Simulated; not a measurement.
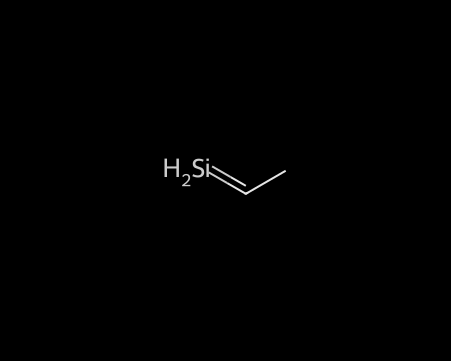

The picture comes from a calculation with the program.

The species is neutral and a spin doublet.

Q: Write the SMILES.

A: C[C]=[SiH2]

Q: What is the molecular formula?

A: C2H5Si.

Q: An optimisation with PBE0-D4/def2-TZVP gave a structure of which point group?

A: Cs.

The PBE0-D4/def2-TZVP relaxation behind this (8 atoms in its input) took 43 s on 2 threads of Arm Neoverse V2. The host was shared, so the time is rough. The program was a development build.
